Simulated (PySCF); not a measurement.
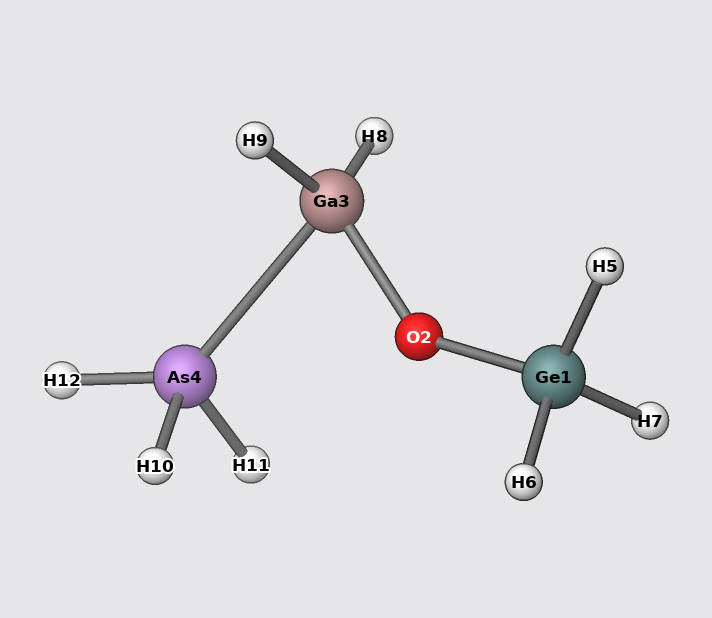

Computed geometry: PBE0-D3(BJ)/def2-SVP optimisation. No frequency run is at hand to confirm it as a minimum. Level of theory: delta-SCF UKS SCAN, pcX-1 on the ionised atom, pcseg-1 elsewhere, spin-free X2C (PySCF 2.14.0).

Give the core-electron binding energies (to vacuum) of O2 1s.

| atom | level | binding energy (eV) |
| --- | --- | --- |
| O2 | 1s | 536.1 |

Time and hardware: the PySCF run behind this (12 atoms in its input) needed 7.5 s of wall time on one thread of Arm Neoverse V1, with a peak memory of 0.31 GiB. The host was shared with other jobs, which can slow a run.
